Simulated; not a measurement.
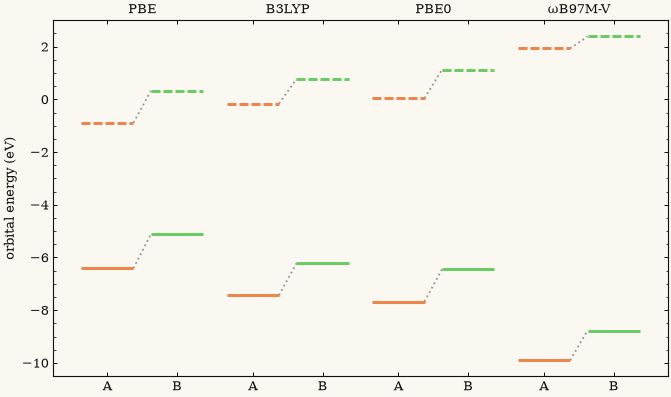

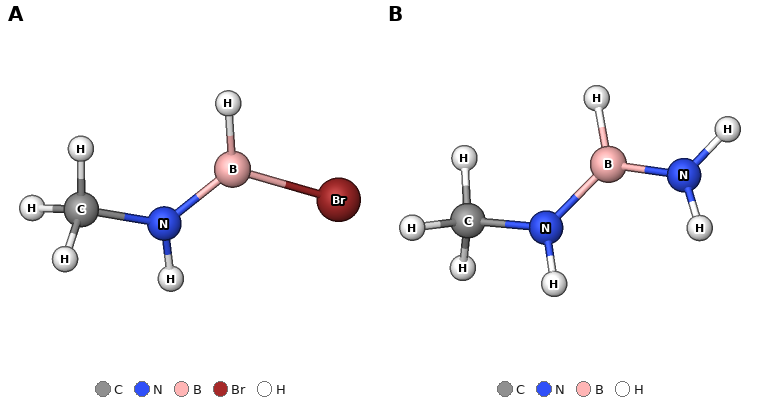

One change: A, CH₅BBrN (SMILES CNBBr), becomes B, CH₇BN₂ (SMILES CNBN). Br on B is replaced by NH₂. HOMO (solid) and LUMO (dashed) computed in def2-TZVPP at PBE0-D4/def2-TZVP geometries, both minima by their frequencies, gas phase. Empty levels above zero depend strongly on the basis.

What does the change do to HOMO and LUMO?

PBE: the HOMO rises by 1.30 eV, the LUMO rises by 1.21 eV, and the separation goes from 5.52 to 5.44 eV. B3LYP: the HOMO rises by 1.21 eV, the LUMO rises by 0.93 eV, and the separation goes from 7.27 to 6.99 eV. PBE0: the HOMO rises by 1.23 eV, the LUMO rises by 1.08 eV, and the separation goes from 7.72 to 7.57 eV. ωB97M-V: the HOMO rises by 1.13 eV, the LUMO rises by 0.45 eV, and the separation goes from 11.83 to 11.16 eV.

Do the functionals agree on the effect?

They agree on the direction for both levels; the HOMO shift lies between 1.13 and 1.30 eV and the LUMO shift between 0.45 and 1.21 eV, while the separations themselves differ by up to 6.3 eV between functionals.

Known limits of this run: one conformer of each flexible molecule.
